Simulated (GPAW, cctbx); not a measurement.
# Convergence of structure factors with the cutoff: AlRh

AlRh in the cubic space group Pm3̄m, with a = 3.011 Å. Three structure factors of the conventional cell, by PBE in GPAW, with cutoffs from 250 eV to 750 eV on an 8 × 8 × 8 mesh. The cell and the atoms were relaxed with PBE first.

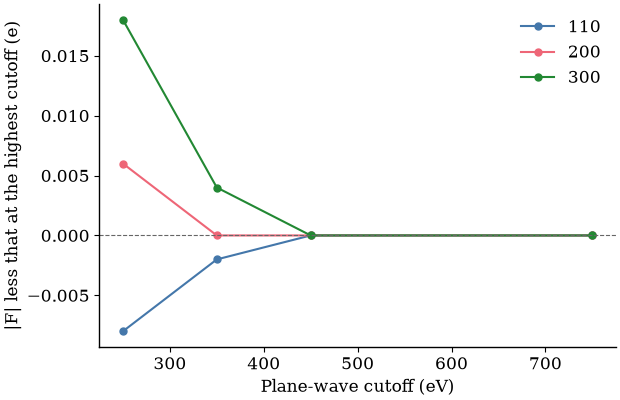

At 250 eV the worst of the three is off by 0.018 e from the last run. From 350 eV on, all three stay within 0.005 e of it. Bonding changes these structure factors by 0.23, 0.10 and 0.08 e.

Values given without a source come from calculations.

Wall times of the underlying runs (AlRh), all on 1 thread of Intel Xeon at 2.80GHz (Skylake/Cascade Lake), shared host:

| program | run | level | atoms | k-mesh | cutoff | runs | wall time |
| --- | --- | --- | --- | --- | --- | --- | --- |
| GPAW | SCF and density | PBE | 2 | 8×8×8 | 450 eV | 1 | 16 s |
| cctbx | structure factors | – | – | – | – | 4 | 0.35 to 0.53 s each |
| GPAW | SCF and density | PBE | 2 | 8×8×8 | 250 eV | 1 | 12 s |
| GPAW | SCF and density | PBE | 2 | 8×8×8 | 350 eV | 1 | 13 s |
| GPAW | SCF and density | PBE | 2 | 8×8×8 | 750 eV | 1 | 23 s |

Each time is that of one step. Some steps read the files of earlier runs, which need not all be listed here.
